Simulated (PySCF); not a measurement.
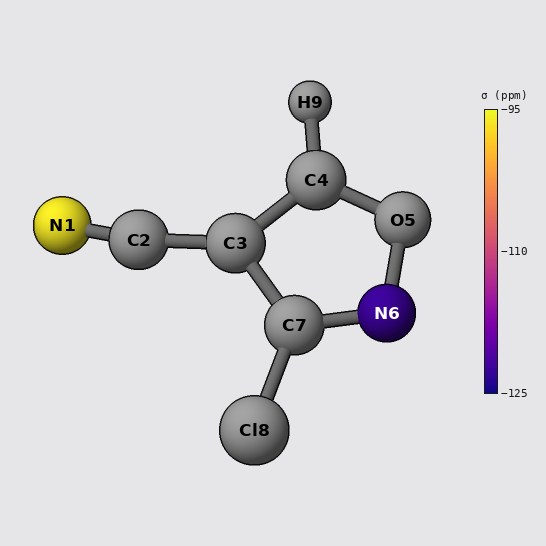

Atoms are coloured by their isotropic NMR shieldings (N only, the others grey). Geometry: a frame of a GFN2-xTB molecular-dynamics simulation, not a minimum. Method: GIAO PBE0/pcSseg-1 NMR shielding, non-relativistic, gas phase (PySCF 2.14.0).

Give the isotropic NMR shieldings of the N atoms atom by atom.

```tsv
atom	σ (ppm)
N1	−96.1
N6	−122.2
```

The PBE0/pcSseg-1 NMR shielding run behind this (9 atoms in its input) took 39 s (wall time) on one thread (processor not recorded).
